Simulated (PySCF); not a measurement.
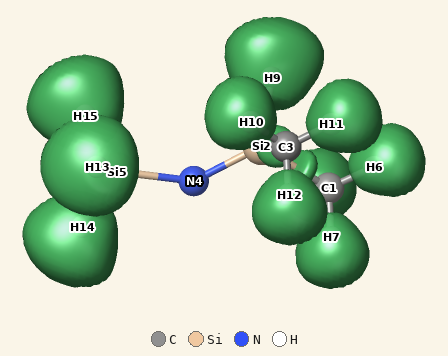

Figure 1: C2H10NSi2 (charge −1). Isosurface of the ELF at 0.9 (green), seen from one side. Core shells and regions of very low density are left out.

Geometry: GFN2-xTB.

Theory: PBE0/pcSseg-1, SCF density, gas phase, non-relativistic (PySCF 2.14.0).

```xyz
15

C    -1.4804   -1.6958    0.2132
Si   -0.1843   -0.3467    0.6175
C    -1.2059    1.2620    0.8736
N     0.9639   -0.3101   -0.5897
Si    2.3761    0.5136   -0.9334
H    -2.2589   -1.7599    0.9716
H    -1.9635   -1.5046   -0.7406
H    -1.0041   -2.6697    0.1477
H     0.2256   -0.6713    2.0319
H    -0.5389    2.0788    1.1396
H    -1.9592    1.1818    1.6563
H    -1.7142    1.5487   -0.0441
H     2.3690    2.0129   -0.9129
H     2.8042    0.1661   -2.3165
H     3.5662    0.2021   -0.0788
```

Identify the bonds, lone pairs and shells in this picture.

Answer. At this value the surface marks out two regions between bonded C–Si atoms (shared pairs) and ten regions around hydrogen nuclei.

Values along some short contacts:
Si–N (1.67 Å): the ELF peaks at about 0.85 between the atoms: a short, strongly polar bond. C–Si (1.91 Å): the ELF peaks at about 0.95 between the atoms; a shared electron pair.

The PBE0/pcSseg-1 NMR shielding run behind this (15 atoms in its input) took 15 s on one thread of Intel Xeon 6975P-C, with a peak memory of 0.74 GiB. The host was shared with other jobs, which can slow a run.
